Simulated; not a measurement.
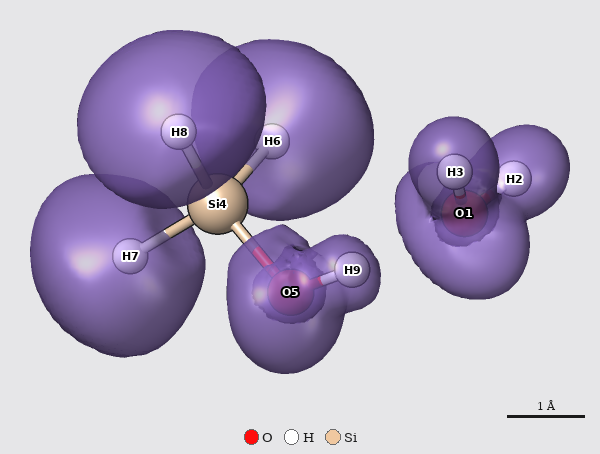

*H2O···H4OSi (SMILES O.[SiH3]O). Isosurface of the electron localisation function at 0.75 (purple), seen at a tilt. Core shells and regions of very low density are left out.*

Geometry: PBE0-D4/def2-TZVP.

The calculation used RKS PBE0-D4/def2-TZVPPD.

The calculation's input:

```
crystal:
  periodic: [false, false, false]
  atoms:
    - {symbol: O, position_ang: [-0.205752, 0.063755, -2.203648]}
    - {symbol: H, position_ang: [0.420982, -0.580118, -2.542282]}
    - {symbol: H, position_ang: [-1.078766, -0.286378, -2.396549]}
    - {symbol: Si, position_ang: [0.149514, -0.016398, 1.541536]}
    - {symbol: O, position_ang: [0.253296, 1.109161, 0.360187]}
    - {symbol: H, position_ang: [1.137814, -1.120256, 1.360091]}
    - {symbol: H, position_ang: [0.420758, 0.670771, 2.827024]}
    - {symbol: H, position_ang: [-1.200962, -0.649107, 1.603901]}
    - {symbol: H, position_ang: [0.103116, 0.808667, -0.550359]}
basis:
  gaussian: {orbitals: "def2-TZVPPD.json"}
hamiltonian: {xc: pbe0, dispersion: d4}
output: {orbitals: {seedname: orbitals}}
```

Command:

```sh
dft run in.yaml --threads 4 --pin off --events-out ev --progress --plain --max-ram 9574MiB
```

Question: Identify the bonds, lone pairs and shells in this picture.

Answer: At this value the surface marks out three regions around hydrogen nuclei and two joined regions spread over several atoms (H, O), in which their bonds and any lone pairs are merged.

Values along some short contacts:
O1···H9 (1.84 Å): the ELF dips to about 0.10 between them (by its geometry a hydrogen bond between the two molecules, with no shared pair). Si–O (1.64 Å): the ELF peaks at about 0.85 between the atoms; a polar covalent bond.

The PBE0-D4/def2-TZVPPD run behind this (9 atoms in its input) took 1.9 s (wall time) on 4 threads of Arm Neoverse V1. The host was shared, so the time is rough. The program was a development build.
